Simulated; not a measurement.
# Si: a trial structure relaxed, part 2 of 2

Aim: relax a trial structure of Si and see where it ends.

DFT PBE, scalar-relativistic, plane waves, PAW.

### Step 4. Relaxation on the finer mesh

The end of the coarse run is made exact in the group found at a tolerance of 0.06 Å and reduced to its primitive cell.

The input, input.yaml:

```yaml
crystal:
  lattice:
    - [4.2307610512, 0.0, 0.0]
    - [-2.1153805256, 3.6639465477, 0.0]
    - [0.0, 0.0, 6.7893235603]
  atoms:
    - { symbol: Si, position: [0.1662225901, 0.8337774099, 0.8333333333] }
    - { symbol: Si, position: [0.1662225901, 0.3324451802, 0.5] }
    - { symbol: Si, position: [0.6675548198, 0.8337774099, 0.1666666667] }
    - { symbol: Si, position: [0.8337774099, 0.1662225901, 0.8333333333] }
    - { symbol: Si, position: [0.8337774099, 0.6675548198, 0.5] }
    - { symbol: Si, position: [0.3324451802, 0.1662225901, 0.1666666667] }
basis:
  ecutwfc: 420
kpoints:
  mp_grid: { grid: [12, 12, 6] }
hamiltonian:
  xc: pbe
scf:
  occupations: { method: gaussian, width: 0.1 }
output:
  forces: true
  stress: true
  eigenvalues: true
  write_density: true
  write_potential: true
  elf: true
  volumetric_format: npy
relax:
  adjacent_minimum: "off"
  f_tol: 0.01
  max_steps: 80
  cell: { stress_tol: 0.05 }
```

Command:

```bash
$ dft run input.yaml --threads 1 --pin off --max-ram 2560MiB --backend cpu --events-out ev --progress --plain --runs-dir out
```

The log of the run:

```text
Warning: RAYON_NUM_THREADS=1 ignored (pool sized by the plan → 1); use --threads N
Engine: dft, aarch64-unknown-linux-gnu
Pseudopotentials: kind: paw
Pseudopotential: Si, paw, valence charge 4, recommended cutoff 420 eV (normal), Si.paw
Functional definition: PBE
  parameter kappa = 0.804
  parameter beta = 0.06672455060314922
  exchange = pbe_x(kappa = kappa, mu = beta*pi^2/3)
  correlation = pbe_c(beta = beta)
Crystal: 6 atoms, lattice volume = 105.243 Å³
Basis set: ecut = 420 eV, 2045 PW (Γ), exchange–correlation on 60×60×96 points (8 copies of the dense FFT grid, shifted against one another)
Bands: 18, of which v1, the nominal top of the filled ones, is band 12 counted from 1 (11 counted from 0)
Symmetry: 12 space group operations
Space group: P6222 (ITA 180), of the structure as read, at distance tolerance 4.7e-5 Å
k-points: 76 of 864 (time reversal used)
Non-local potential: Si, projectors of the file, l = 0: 2, l = 1: 2, l = 2: 2
PAW form: soft (Blöchl's): semilocal exchange-correlation on the pseudo side does not see the compensation charge
PAW one-centre angular grid: Si, 110 points (default); XC on 64 Gauss nodes
Initial density: superposition of atomic densities (neutral atoms: chi_scale 0, normalization atom), corrected by the library's trained network
Initial wavefunctions: pseudopotential atomic-orbital guess
Functional: x = pbe(κ = 0.804, μ = 0.2195149727645171), c = pbe(β = 0.06672455060314922)
SCF iter   1: F=—  HF=-3811.823456 eV  |F-HF|=—  |Δ(HF+E_count)|=         —  Δρ=3.02e-3  dr2=1.19e-2  ethr=1.77e-3  ⟨swp⟩=6.5  Hψ=8543  notcnv=0
preconditioner: auto → Kerker (q_TF=auto, 2.133 Å⁻¹)  [metal: Δε(μ)=0.032 eV  Ē_g=7.565 eV  σ=0.100 eV  W_gap=0.18  n_scr=22 (ndim 8)  ℏωp=17.7 eV  f_vac=0.000  D(μ)=1.96/eV (n_scr^D=8)]
SCF iter   2: F=—  HF=-3811.823545 eV  |F-HF|=—  |Δ(HF+E_count)|=   8.92e-5  Δρ=1.76e-3  dr2=3.94e-3  ethr=4.94e-5  ⟨swp⟩=1.8  Hψ=2495  notcnv=0
SCF iter   3: F=—  HF=-3811.823656 eV  |F-HF|=—  |Δ(HF+E_count)|=   1.11e-4  Δρ=2.01e-4  dr2=4.82e-5  ethr=1.64e-5  ⟨swp⟩=2.4  Hψ=2053  notcnv=0
SCF iter   4: F=—  HF=-3811.823657 eV  |F-HF|=—  |Δ(HF+E_count)|=   1.54e-6  Δρ=6.60e-5  dr2=5.95e-6  ethr=2.01e-7  ⟨swp⟩=2.3  Hψ=2191  notcnv=0
SCF iter   5: F=—  HF=-3811.823662 eV  |F-HF|=—  |Δ(HF+E_count)|=   4.83e-6  Δρ=1.87e-5  dr2=4.02e-7  ethr=2.48e-8  ⟨swp⟩=2.4  Hψ=2157  notcnv=0
SCF iter   6: F=-3811.823662 eV  HF=-3811.823662 eV  |F-HF|=8.56e-9  |Δ(HF+E_count)|=   2.37e-7  Δρ=3.13e-6  dr2=1.08e-8  ethr=4.17e-10  ⟨swp⟩=13.0  Hψ=10944  notcnv=0
SCF 1 converged in 6 iterations: F = -3811.823662 eV  dr2 = 1.08e-8
relax step   1: F+E_penalty+E_count = -3811.82366228 eV  Δ(F+E_penalty+E_count) = +0.000e0 eV  max|allowed force component| = 6.282e-2 eV/Å  Δτ_max = 0.0000 Å  P = +0.102 GPa  Ω = 105.243 Å³  (6 SCF iters, dr2 threshold 1.00e-7 eV, accepted)
Crystal: 6 atoms, lattice volume = 105.719 Å³
Basis set: ecut = 420 eV, 2057 PW (Γ), exchange–correlation on 60×60×96 points (8 copies of the dense FFT grid, shifted against one another)
Initial density: handed on by an earlier stage of this run
Initial wavefunctions: those handed on with the density
iter 1 solved again at ethr=5.54e-6 eV; its pass at ethr=3.10e-3 eV (dr2=1.33e-3 eV) is discarded
SCF iter   1: F=—  HF=-3811.842125 eV  |F-HF|=—  |Δ(HF+E_count)|=         —  Δρ=1.26e-3  dr2=1.65e-3  ethr=5.54e-6  ⟨swp⟩=2.0  Hψ=9271  notcnv=0
preconditioner: auto → Kerker (q_TF=auto, 2.131 Å⁻¹)  [metal: Δε(μ)=0.035 eV  Ē_g=7.554 eV  σ=0.100 eV  W_gap=0.19  n_scr=22 (ndim 8)  ℏωp=17.7 eV  f_vac=0.000  D(μ)=2.01/eV (n_scr^D=10)]
SCF iter   2: F=—  HF=-3811.841764 eV  |F-HF|=—  |Δ(HF+E_count)|=   3.61e-4  Δρ=7.37e-4  dr2=5.64e-4  ethr=5.54e-6  ⟨swp⟩=1.0  Hψ=1368  notcnv=0
SCF iter   3: F=—  HF=-3811.841563 eV  |F-HF|=—  |Δ(HF+E_count)|=   2.01e-4  Δρ=3.79e-5  dr2=1.29e-6  ethr=2.35e-6  ⟨swp⟩=2.1  Hψ=2296  notcnv=0
SCF iter   4: F=-3811.841563 eV  HF=-3811.841563 eV  |F-HF|=3.37e-8  |Δ(HF+E_count)|=   3.20e-7  Δρ=9.55e-6  dr2=1.33e-7  ethr=2.50e-9  ⟨swp⟩=10.9  Hψ=10898  notcnv=0
SCF 2 converged in 4 iterations: F = -3811.841563 eV  dr2 = 1.33e-7
relax step   2: F+E_penalty+E_count = -3811.84156320 eV  Δ(F+E_penalty+E_count) = -1.790e-2 eV  max|allowed force component| = 3.198e-2 eV/Å  Δτ_max = 0.0011 Å  P = -0.058 GPa  Ω = 105.719 Å³  energy of the carried Pulay correction = -6.342e-5 eV  (4 SCF iters, dr2 threshold 6.00e-7 eV, accepted)
Crystal: 6 atoms, lattice volume = 105.342 Å³
Basis set: ecut = 420 eV, 2033 PW (Γ), exchange–correlation on 60×60×96 points (8 copies of the dense FFT grid, shifted against one another)
iter 1 solved again at ethr=6.49e-5 eV; its pass at ethr=3.10e-3 eV (dr2=1.56e-2 eV) is discarded
SCF iter   1: F=—  HF=-3811.876928 eV  |F-HF|=—  |Δ(HF+E_count)|=         —  Δρ=4.12e-3  dr2=1.65e-2  ethr=6.49e-5  ⟨swp⟩=1.0  Hψ=9590  notcnv=0
preconditioner: auto → Kerker (q_TF=auto, 2.132 Å⁻¹)  [metal: Δε(μ)=0.048 eV  Ē_g=7.607 eV  σ=0.100 eV  W_gap=0.26  n_scr=22 (ndim 8)  ℏωp=17.7 eV  f_vac=0.000  D(μ)=1.83/eV (n_scr^D=8)]
SCF iter   2: F=—  HF=-3811.873333 eV  |F-HF|=—  |Δ(HF+E_count)|=   3.59e-3  Δρ=2.42e-3  dr2=5.78e-3  ethr=6.49e-5  ⟨swp⟩=1.0  Hψ=1368  notcnv=0
SCF iter   3: F=—  HF=-3811.871528 eV  |F-HF|=—  |Δ(HF+E_count)|=   1.81e-3  Δρ=1.55e-4  dr2=3.09e-5  ethr=2.41e-5  ⟨swp⟩=2.0  Hψ=2293  notcnv=0
SCF iter   4: F=—  HF=-3811.871519 eV  |F-HF|=—  |Δ(HF+E_count)|=   8.56e-6  Δρ=4.64e-5  dr2=3.97e-6  ethr=1.29e-7  ⟨swp⟩=2.3  Hψ=2319  notcnv=0
SCF iter   5: F=-3811.871521 eV  HF=-3811.871521 eV  |F-HF|=9.45e-8  |Δ(HF+E_count)|=   1.64e-6  Δρ=9.52e-6  dr2=9.26e-8  ethr=2.50e-9  ⟨swp⟩=11.2  Hψ=11359  notcnv=0
SCF 3 converged in 5 iterations: F = -3811.871521 eV  dr2 = 9.26e-8
relax step   3: F+E_penalty+E_count = -3811.87152113 eV  Δ(F+E_penalty+E_count) = -2.996e-2 eV  max|allowed force component| = 8.720e-2 eV/Å  Δτ_max = 0.0030 Å  P = +1.060 GPa  Ω = 105.342 Å³  energy of the carried Pulay correction = -1.319e-5 eV  (5 SCF iters, dr2 threshold 6.00e-7 eV, accepted)
Crystal: 6 atoms, lattice volume = 109.464 Å³
Basis set: ecut = 420 eV, 2101 PW (Γ), exchange–correlation on 60×60×96 points (8 copies of the dense FFT grid, shifted against one another)
iter 1 solved again at ethr=4.19e-5 eV; its pass at ethr=3.10e-3 eV (dr2=1.01e-2 eV) is discarded
SCF iter   1: F=—  HF=-3811.866063 eV  |F-HF|=—  |Δ(HF+E_count)|=         —  Δρ=2.98e-3  dr2=1.04e-2  ethr=4.19e-5  ⟨swp⟩=1.2  Hψ=9741  notcnv=0
preconditioner: auto → Kerker (q_TF=auto, 2.119 Å⁻¹)  [metal: Δε(μ)=0.022 eV  Ē_g=7.478 eV  σ=0.100 eV  W_gap=0.12  n_scr=22 (ndim 8)  ℏωp=17.4 eV  f_vac=0.000  D(μ)=1.79/eV (n_scr^D=4)]
SCF iter   2: F=—  HF=-3811.863917 eV  |F-HF|=—  |Δ(HF+E_count)|=   2.15e-3  Δρ=1.78e-3  dr2=3.80e-3  ethr=4.19e-5  ⟨swp⟩=1.0  Hψ=1368  notcnv=0
SCF iter   3: F=—  HF=-3811.862764 eV  |F-HF|=—  |Δ(HF+E_count)|=   1.15e-3  Δρ=1.32e-4  dr2=1.39e-5  ethr=1.58e-5  ⟨swp⟩=2.7  Hψ=2326  notcnv=0
SCF iter   4: F=—  HF=-3811.862803 eV  |F-HF|=—  |Δ(HF+E_count)|=   3.84e-5  Δρ=2.99e-5  dr2=1.29e-6  ethr=2.50e-9  ⟨swp⟩=12.1  Hψ=11904  notcnv=0
SCF iter   5: F=-3811.862803 eV  HF=-3811.862803 eV  |F-HF|=2.05e-8  |Δ(HF+E_count)|=   1.32e-7  Δρ=5.21e-6  dr2=4.76e-8  ethr=2.50e-9  ⟨swp⟩=8.9  Hψ=8708  notcnv=0
SCF 4 converged in 5 iterations: F = -3811.862803 eV  dr2 = 4.76e-8
relax step   4: F+E_penalty+E_count = -3811.86280270 eV  Δ(F+E_penalty+E_count) = +8.718e-3 eV  max|allowed force component| = 8.852e-2 eV/Å  Δτ_max = 0.0061 Å  P = -1.254 GPa  Ω = 109.464 Å³  energy of the carried Pulay correction = -5.529e-4 eV  (5 SCF iters, dr2 threshold 6.00e-7 eV, rejected (line search))
Crystal: 6 atoms, lattice volume = 107.127 Å³
Basis set: ecut = 420 eV, 2047 PW (Γ), exchange–correlation on 60×60×96 points (8 copies of the dense FFT grid, shifted against one another)
iter 1 solved again at ethr=1.32e-5 eV; its pass at ethr=3.10e-3 eV (dr2=3.17e-3 eV) is discarded
SCF iter   1: F=—  HF=-3811.881308 eV  |F-HF|=—  |Δ(HF+E_count)|=         —  Δρ=1.76e-3  dr2=3.30e-3  ethr=1.32e-5  ⟨swp⟩=1.4  Hψ=9683  notcnv=0
preconditioner: auto → Kerker (q_TF=auto, 2.126 Å⁻¹)  [metal: Δε(μ)=0.061 eV  Ē_g=7.544 eV  σ=0.100 eV  W_gap=0.32  n_scr=22 (ndim 8)  ℏωp=17.6 eV  f_vac=0.000  D(μ)=1.75/eV (n_scr^D=2)]
SCF iter   2: F=—  HF=-3811.880640 eV  |F-HF|=—  |Δ(HF+E_count)|=   6.68e-4  Δρ=1.05e-3  dr2=1.18e-3  ethr=1.32e-5  ⟨swp⟩=1.0  Hψ=1368  notcnv=0
SCF iter   3: F=—  HF=-3811.880287 eV  |F-HF|=—  |Δ(HF+E_count)|=   3.53e-4  Δρ=6.88e-5  dr2=3.53e-6  ethr=4.93e-6  ⟨swp⟩=2.3  Hψ=2298  notcnv=0
SCF iter   4: F=—  HF=-3811.880289 eV  |F-HF|=—  |Δ(HF+E_count)|=   2.01e-6  Δρ=1.62e-5  dr2=3.48e-7  ethr=1.47e-8  ⟨swp⟩=2.3  Hψ=2310  notcnv=0
SCF iter   5: F=—  HF=-3811.880288 eV  |F-HF|=—  |Δ(HF+E_count)|=   1.27e-7  Δρ=2.83e-6  dr2=1.35e-8  ethr=1.45e-9  ⟨swp⟩=2.1  Hψ=2292  notcnv=0
SCF iter   6: F=—  HF=-3811.880288 eV  |F-HF|=—  |Δ(HF+E_count)|=   6.98e-9  Δρ=5.03e-7  dr2=4.30e-10  ethr=5.64e-11  ⟨swp⟩=2.9  Hψ=2337  notcnv=0
SCF iter   7: F=-3811.880288 eV  HF=-3811.880288 eV  |F-HF|=1.64e-11  |Δ(HF+E_count)|=  3.53e-10  Δρ=1.13e-7  dr2=1.42e-11  ethr=1.00e-12  ⟨swp⟩=6.3  Hψ=6511  notcnv=0
SCF 5 converged in 7 iterations: F = -3811.880288 eV  dr2 = 1.42e-11
relax step   5: F+E_penalty+E_count = -3811.88028841 eV  Δ(F+E_penalty+E_count) = -8.767e-3 eV  max|allowed force component| = 1.226e-2 eV/Å  Δτ_max = 0.0039 Å  P = -0.061 GPa  Ω = 107.127 Å³  energy of the carried Pulay correction = -2.495e-4 eV  (7 SCF iters, accepted)
Crystal: 6 atoms, lattice volume = 107.080 Å³
Basis set: ecut = 420 eV, 2041 PW (Γ), exchange–correlation on 60×60×96 points (8 copies of the dense FFT grid, shifted against one another)
iter 1 solved again at ethr=6.12e-8 eV; its pass at ethr=3.10e-3 eV (dr2=1.47e-5 eV) is discarded
SCF iter   1: F=—  HF=-3811.880353 eV  |F-HF|=—  |Δ(HF+E_count)|=         —  Δρ=1.25e-4  dr2=1.88e-5  ethr=6.12e-8  ⟨swp⟩=2.0  Hψ=8979  notcnv=0
preconditioner: auto → Kerker (q_TF=auto, 2.126 Å⁻¹)  [metal: Δε(μ)=0.056 eV  Ē_g=7.548 eV  σ=0.100 eV  W_gap=0.29  n_scr=22 (ndim 8)  ℏωp=17.6 eV  f_vac=0.000  D(μ)=1.75/eV (n_scr^D=2)]
SCF iter   2: F=—  HF=-3811.880348 eV  |F-HF|=—  |Δ(HF+E_count)|=   4.75e-6  Δρ=7.14e-5  dr2=6.17e-6  ethr=6.12e-8  ⟨swp⟩=1.0  Hψ=1368  notcnv=0
SCF iter   3: F=—  HF=-3811.880346 eV  |F-HF|=—  |Δ(HF+E_count)|=   2.00e-6  Δρ=6.23e-6  dr2=6.01e-8  ethr=2.57e-8  ⟨swp⟩=2.5  Hψ=2311  notcnv=0
SCF iter   4: F=-3811.880346 eV  HF=-3811.880346 eV  |F-HF|=1.36e-9  |Δ(HF+E_count)|=   1.46e-8  Δρ=1.61e-6  dr2=3.71e-9  ethr=7.90e-11  ⟨swp⟩=8.1  Hψ=7836  notcnv=0
SCF 6 converged in 4 iterations: F = -3811.880346 eV  dr2 = 3.71e-9
relax step   6: F+E_penalty+E_count = -3811.88034622 eV  Δ(F+E_penalty+E_count) = -5.781e-5 eV  max|allowed force component| = 7.597e-4 eV/Å  Δτ_max = 0.0006 Å  P = +0.003 GPa  Ω = 107.080 Å³  energy of the carried Pulay correction = -2.433e-4 eV  (4 SCF iters, dr2 threshold 1.89e-8 eV, accepted)
Basis set: ecut = 420 eV, 2041 PW (Γ), exchange–correlation on 60×60×100 points (8 copies of the dense FFT grid, shifted against one another)
Initial wavefunctions: pseudopotential atomic-orbital guess (no wavefunctions were taken with the density)
iter 1 solved again at ethr=8.47e-8 eV; its pass at ethr=3.10e-3 eV (dr2=2.03e-5 eV) is discarded
SCF iter   1: F=—  HF=-3811.881351 eV  |F-HF|=—  |Δ(HF+E_count)|=         —  Δρ=4.87e-5  dr2=2.21e-7  ethr=8.47e-8  ⟨swp⟩=3.2  Hψ=12548  notcnv=0
preconditioner: auto → Kerker (q_TF=auto, 2.126 Å⁻¹)  [metal: Δε(μ)=0.056 eV  Ē_g=7.547 eV  σ=0.100 eV  W_gap=0.29  n_scr=22 (ndim 8)  ℏωp=17.6 eV  f_vac=0.000  D(μ)=1.75/eV (n_scr^D=2)]
SCF iter   2: F=—  HF=-3811.881314 eV  |F-HF|=—  |Δ(HF+E_count)|=   3.74e-5  Δρ=2.58e-5  dr2=6.42e-8  ethr=9.22e-10  ⟨swp⟩=2.0  Hψ=2290  notcnv=0
SCF iter   3: F=—  HF=-3811.881315 eV  |F-HF|=—  |Δ(HF+E_count)|=   1.18e-6  Δρ=7.11e-7  dr2=2.85e-10  ethr=2.68e-10  ⟨swp⟩=2.0  Hψ=2291  notcnv=0
SCF iter   4: F=—  HF=-3811.881315 eV  |F-HF|=—  |Δ(HF+E_count)|=  4.20e-10  Δρ=2.42e-7  dr2=6.32e-11  ethr=1.00e-12  ⟨swp⟩=7.6  Hψ=7946  notcnv=0
SCF iter   5: F=-3811.881315 eV  HF=-3811.881315 eV  |F-HF|=0.00e0  |Δ(HF+E_count)|=  7.37e-11  Δρ=6.24e-8  dr2=3.84e-12  ethr=1.00e-12  ⟨swp⟩=5.8  Hψ=5553  notcnv=0
SCF 7 converged in 5 iterations: F = -3811.881315 eV  dr2 = 3.84e-12
relax step   7: F+E_penalty+E_count = -3811.88131505 eV  Δ(F+E_penalty+E_count) = -9.688e-4 eV  max|allowed force component| = 6.373e-4 eV/Å  Δτ_max = 0.0000 Å  P = +0.017 GPa  Ω = 107.080 Å³  stress off target by 4.20e-2 GPa  SCF on the basis re-selected at this cell (its energy is not comparable with the rows above)  (5 SCF iters)
basis re-selected at this cell: Δ(F+E_penalty+E_count) = -9.688e-4 eV, ΔP = +0.014 GPa vs the last step (what re-selecting the basis moved, of the pressure what is left beyond the Pulay correction that the steps carried, after the strain that the cell walked since its last selection, with what the two solves' SCF thresholds leave and, on support functions, any second-order correction that the steps lacked; it is no measure of the basis error at this ecutwfc). The dense FFT grid was sized anew with the basis: this SCF ran on 30×30×50 points, the steps before it on 30×30×48, so part of this shift can come from that change (see relax.cell in the input reference). This SCF's stress stands 4.20e-2 GPa from its target on what of the cell is left free (relax.cell.stress_tol is 5.00e-2 GPa) and its largest allowed force component is 6.37e-4 eV/Å (relax.f_tol is 1.00e-2 eV/Å): within both
SCF converged after 5 iterations
Free energy (F): -3811.881315 eV
Harris-Foulkes:  -3811.881315 eV  (|F-HF|=0.00e0)
Internal energy: -3811.872561 eV  (E = F + TS)
E sigma→0 (E₀):  -3811.876938 eV
Entropy (-TS):   -0.008754 eV (-1.459 meV/atom)
Fermi energy:    7.855496 eV
--- Per-component energies (eV) ---
  E_band       = 58.819900
  E_kinetic    = 240.282387
  E_local      = -95.244395  (includes V_loc(G=0)·N_el)
  E_nonlocal   = 154.275423
  E_hartree    = 26.641115
  E_xc         = -331.638229
  E_vxc        = -281.055305  (∫ρ·V_xc dr)
  E_paw        = -3074.372399  (= ΣΔE_a)
  E_vpaw       = -12.720465  (= ΣTr[D̂ρ^β])
  E_aug_tail   = 0.000041  (compensation charges beyond the density's cutoff)
  E_ewald      = -731.816503
  E_smearing   = -0.008754  (= −TS)
  E_closure    = 0.000000  (closes the sum)
  Σ components = -3811.881315   (vs F -3811.881315, Δ=0.00e0)
--- Forces (eV/Å), atoms counted from 1 ---
  atom   1  Si    -0.00055191     0.00031865    -0.00000000
  atom   2  Si    -0.00000000    -0.00063729     0.00000000
  atom   3  Si     0.00055191     0.00031865     0.00000000
  atom   4  Si     0.00055191    -0.00031865    -0.00000000
  atom   5  Si    -0.00000000     0.00063729     0.00000000
  atom   6  Si    -0.00055191    -0.00031865     0.00000000
  max |Σ_I F_I| component: 9.43e-17 eV/Å
--- Stress (GPa, compression-positive) ---
        0.004554      -0.000000       0.000000
       -0.000000       0.004554       0.000000
        0.000000       0.000000       0.042045
  P = ⅓ Tr σ = 0.0171 GPa (0.171 kbar)
--- Band table (eV; the first three rows and the last of 76) ---
  k-point 0: bands = ["-5.1713", "-2.5515", "-2.5515", "4.2380", "4.9111", "4.9111", "5.2794", "5.2794", "5.6231", "5.6231", "6.6486", "6.8797", "6.8797", "7.3708", "8.1881", "9.2730", "9.2730", "9.6087"]
  k-point 1: bands = ["-5.0970", "-3.3375", "-1.6521", "3.6931", "4.2892", "5.0340", "5.1171", "5.5497", "5.7845", "5.9711", "6.5799", "7.1241", "7.2427", "7.3124", "8.0848", "8.7012", "9.4403", "10.0397"]
  k-point 2: bands = ["-4.8745", "-3.9913", "-0.7044", "2.4260", "4.4365", "4.8895", "5.0929", "5.5331", "6.0495", "6.0798", "6.4093", "6.8562", "7.3719", "8.1575", "8.3054", "8.7348", "8.9196", "10.9471"]
  k-point 75: bands = ["-1.8901", "-1.8901", "-1.6967", "-0.3224", "-0.3224", "1.2067", "3.6962", "4.2760", "4.2760", "4.4606", "6.2528", "6.2528", "10.5661", "10.5770", "10.5770", "10.8946", "11.4459", "11.4459"]
--- Relaxed structure (6 steps of the walk, 5 accepted, 1 SCFs on fresh bases) ---
  F+E_penalty+E_count = -3811.88131505 eV   max|allowed force component| = 6.373e-4 eV/Å   (the final SCF, on the basis selected at the relaxed cell)
  cell:  # Å, volume = 107.0799 Å³
    - [4.144793689058364, -3.497651997046965e-32, 2.9453911554079705e-32]
    - [-2.072396844529182, 3.5894966281699636, -1.4527675811050375e-32]
    - [5.926742439271538e-32, 5.058963951278509e-32, 7.1973333360414165]
  atoms:
    - { symbol: Si, position: [0.1664087518553164, 0.8335912481446837, 0.8333333333333334] }
    - { symbol: Si, position: [0.16640875185531637, 0.33281750371063273, 0.5] }
    - { symbol: Si, position: [0.6671824962893673, 0.8335912481446837, 0.16666666666666669] }
    - { symbol: Si, position: [0.8335912481446838, 0.16640875185531637, 0.8333333333333334] }
    - { symbol: Si, position: [0.8335912481446835, 0.6671824962893671, 0.5] }
    - { symbol: Si, position: [0.33281750371063284, 0.16640875185531637, 0.16666666666666669] }
```

Wall time 2.1 min (1 thread of Arm Neoverse V1, shared host); peak memory 0.41 GiB.

Step by step:

| step | E - E(step 1) (eV/cell) | largest force component (eV/Å) | pressure (GPa) | volume (Å³) |
| --- | --- | --- | --- | --- |
| 1 | 0.0000 | 0.0628 | 0.10 | 105.24 |
| 2 | -0.0179 | 0.0320 | -0.06 | 105.72 |
| 3 | -0.0479 | 0.0872 | 1.06 | 105.34 |
| 4 | -0.0391 | 0.0885 | -1.25 | 109.46 |
| 5 | -0.0566 | 0.0123 | -0.06 | 107.13 |
| 6 | -0.0567 | 0.0008 | 0.00 | 107.08 |
| 7 | -0.0577 | 0.0006 | 0.02 | 107.08 |

Step 1 is the start. Step 7 repeats the geometry before it on a plane-wave basis chosen anew for that cell, so its energy need not be comparable with the rows above. Step 4 was tried and not accepted.

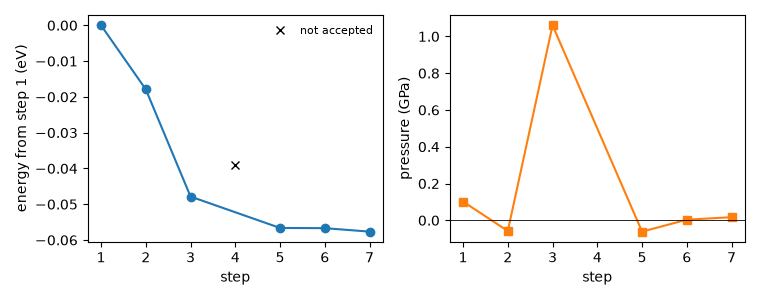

Energy and pressure along the relaxation.

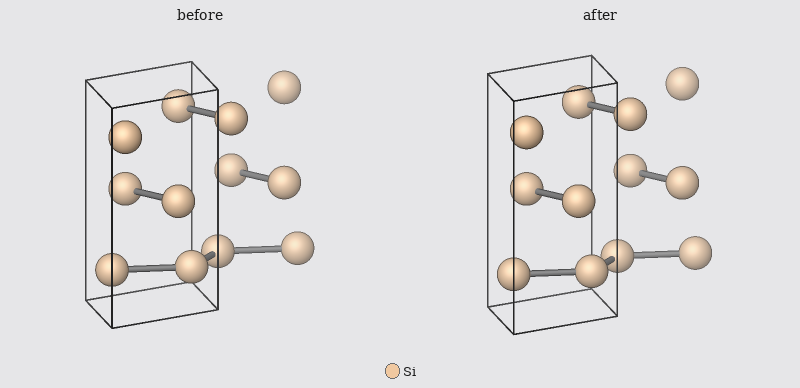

The structure before (left) and after (right) the relaxation, drawn at the same scale.

|  | before | after | change |
| --- | --- | --- | --- |
| a (Å) | 4.231 | 4.145 | -2.0 % |
| b (Å) | 4.231 | 4.145 | -2.0 % |
| c (Å) | 6.789 | 7.197 | +6.0 % |
| volume (Å³/atom) | 17.54 | 17.85 | +1.7 % |
| shortest distance (Å) | 2.436 | 2.389 | -1.9 % |
| space group (0.01 Å) | P6_222 | P6_222 | same |

Forces and stress were held to the start's 12 operations: a distortion of lower symmetry was not tested.

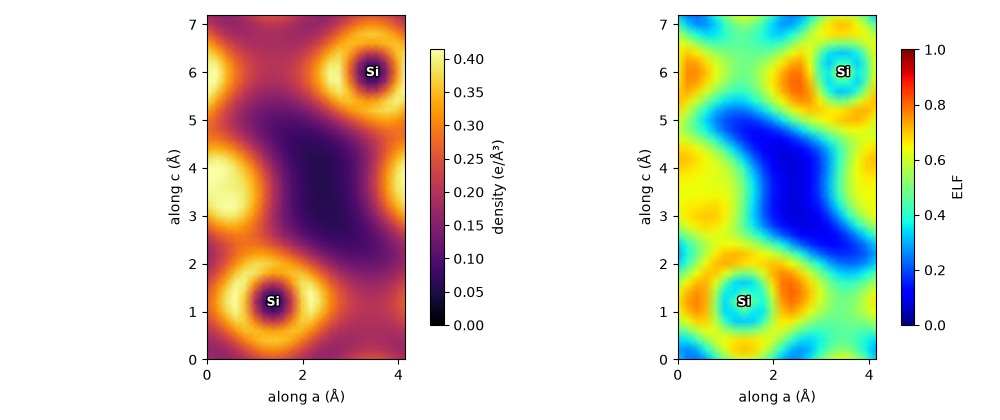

Density (left) and ELF (right) in a lattice plane of the grid's cell (edges 4.14 and 7.20 Å, at 0.166 of the third edge), which holds Si. Only atoms in the plane are labelled. Both are smooth fields of the valence electrons: close to the nuclei they are not physical.

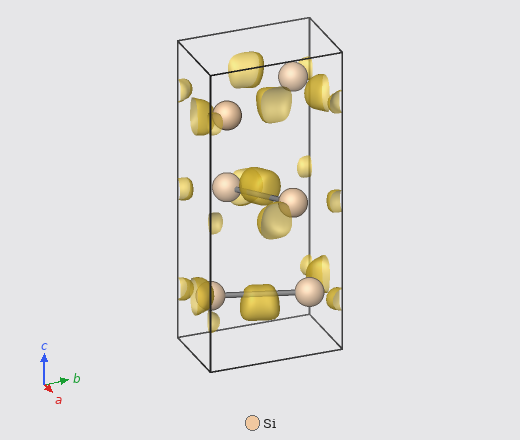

Surface of ELF = 0.85, drawn in one cell.

The highest ELF values outside the cores: 0.91 on the Si–Si line, 1.1 Å from Si.

### Step 5. Results

The summary covers parts 1 to 2. Changes of volume or cell count from the first structure of part 1.

| quantity | value |
| --- | --- |
| symmetry at the end (tolerance 0.05 Å) | space group P6_222 (No. 180) |
| conventional cell | a = 4.145 Å, b = 4.145 Å, c = 7.197 Å, α = 90.00°, β = 90.00°, γ = 120.00° |
| volume | 17.85 Å³/atom |
| energy over the standard state | +0.50 eV/atom |
| gap on the mesh | none (metal) |

What this shows: The space group P6_222 (No. 180) is kept, and the volume per atom grows by 31.0 % from the first guess. It lies above the element's standard state, so it is metastable at best. No finished test with a distortion of lower symmetry is shown, so the end may be a saddle point.
